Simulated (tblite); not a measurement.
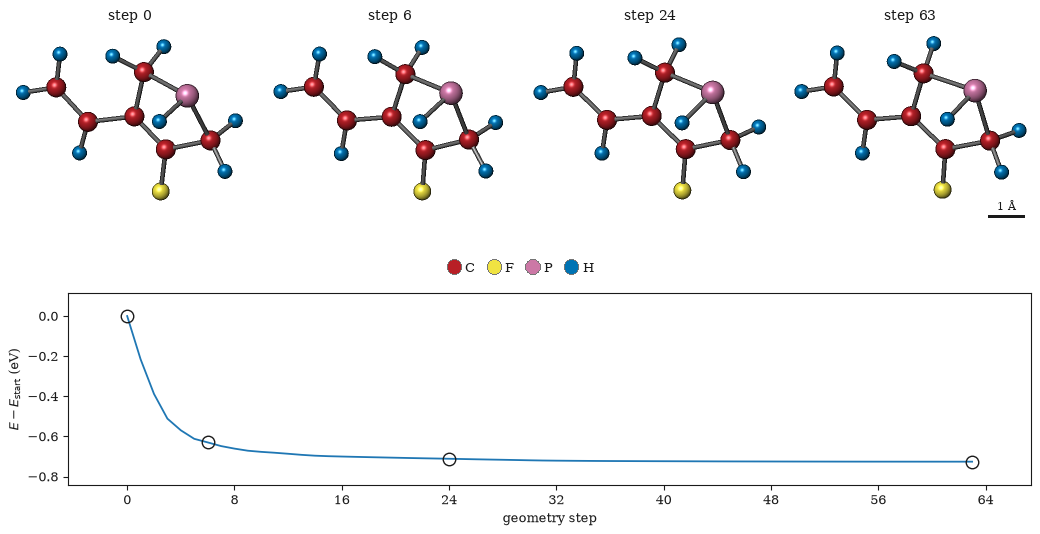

Frames of a relaxation of C$_{6}$H$_{8}$FP, marked on the history of the run. Style: ball-and-stick. Shown from a free direction.

Method: tblite 0.8.0, GFN2-xTB geometry optimisation, gas phase. 

Q: What happens along the run?

A: The largest moves after the best rigid fit, 0.31 Å, are those of H atoms. By element the largest moves are H 0.31 Å, P 0.27 Å, C 0.13 Å, F 0.07 Å. Among the contacts that change: C–C 1.282 → 1.337 Å, C–C 1.492 → 1.447 Å, H–P 1.449 → 1.405 Å, C–F 1.378 → 1.349 Å. Bond angles that change, for instance: C–P–H 107.7° → 93.6°, C–P–H 106.0° → 93.7°, H–C–H 115.4° → 107.5°. After 63 geometry steps the energy has fallen by 0.726 eV. Cost: 0.4 s on 1 thread of Arm Neoverse V1 (shared host). From step 0 to 6: an H atom moves most (0.17 Å), energy −0.630 eV. From step 6 to 24: an H atom moves most (0.15 Å), energy −0.082 eV. From step 24 to 63: an H atom moves most (0.20 Å), energy −0.015 eV.
